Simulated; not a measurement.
# HgTe (model cell, started as NiAs type), mode at q = (0, -0.5, 0) of 31.8i cm⁻¹, pattern of space group no. 58: energy from the parent against largest atomic shift, fitted and tested on a withheld row

System: HgTe (model cell, started as NiAs type), mode at q = (0, -0.5, 0) of 31.8i cm⁻¹, pattern of space group no. 58, 4 Hg and 4 Te in the cell. Cell as run: a = 4.265, b = 7.387, c = 7.467 Å, angles 90.0, 90.0, 90.0°, 8 atoms. From the study “What HgTe (model cell, started as NiAs type) distorts into”.

Method: DFT PBE, scalar-relativistic, plane waves, PAW. Settings shared by all rows: cutoff 420 eV, Methfessel-Paxton occupations, smearing width 0.15 eV. Each path keeps the symmetry of its pattern, so a lower phase may lie along a pattern not tried. Spin-orbit coupling is left out, which can matter for the heavy elements here. A phonon run warned that its eigensolver left some bands unconverged in a pass. The starting cell was built on a prototype and not taken from a measurement, so the phase need not exist.

Results; the value marked ? is withheld:

```csv
largest atomic shift (Å),energy from the parent (meV/atom)
0,0.000
0.04,-0.203
0.08,-0.855
0.14,-2.257
0.22,?
0.32,5.995
```

**Question.** Choose a law, fit it, and give the withheld energy from the parent (largest atomic shift = 0.22 Å).

**Law.** Measured from the parent, where it is zero, the energy is expanded in even powers of the amplitude, as for a mode whose two signs are alike. In symbols, E = c2 u² + c4 u⁴ + c6 u⁶, with energy from the parent in meV/atom.

**Fit.** Least squares on 4 rows gives c2 = -139.993, c4 = 1106.31 and c6 = 8130.31.

```
largest atomic shift (Å)  computed      fit  computed − fit
                    0.04    -0.203  -0.2211          0.0181
                    0.08    -0.855  -0.8485         -0.0065
                    0.14    -2.257  -2.2576          0.0006
                    0.32     5.995   5.9951         -0.0001
```

The quadratic term is negative, so the parent is unstable along this mode; the fit's minimum lies at u = 0.207 Å, 3.33 meV/atom down.

**Prediction.** At largest atomic shift = 0.22 Å the law predicts -3.2622 meV/atom. The computed value is -2.261 meV/atom, 1.0012 above the prediction (30.7 % of it). The row lies between fitted rows, so this is an interpolation.

So the prediction fails: the law follows the fitted rows but not this one.

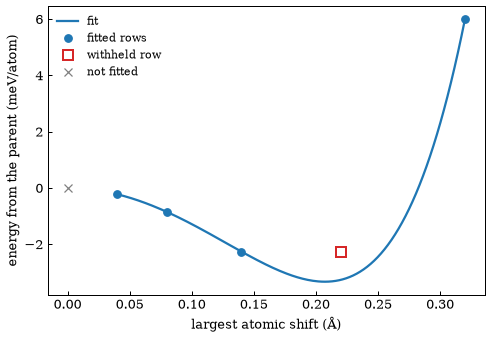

The rows, the fitted law and the withheld row.

Wall times in the study that this comes from, which may hold more runs than are used here (PBE, HgTe, cutoff 420 eV), all on 4 threads of AMD EPYC 9R45 (Zen 5), shared host:

| run | atoms | k-mesh | q-mesh | runs | wall time |
| --- | --- | --- | --- | --- | --- |
| SCF | 4 | 6×6×4 | – | 1 | 0.52 s |
| cell relaxation | 4 | 9×9×6 | – | 1 | 4.9 s |
| cell relaxation | 4 | 10×10×6 | – | 1 | 4.6 s |
| DFPT phonons | 4 | 10×10×6 | – | 1 | 33 s |
| DFPT phonons | 4 | 10×10×6 | 2×2×1 | 1 | 90 s |
| SCF | 8 | 8×4×4 | – | 6 | 3 to 3.1 s each |

[Logs are printed without paths, hosts, clocks, repeated set-up lines and the standing remarks that a program may print on its own settings, such as how far it seeks lower states.]

[Hosts, paths, dates, database ids (printed as entryN), source tags and the programs' standing remarks are cut or masked in the printed files.]
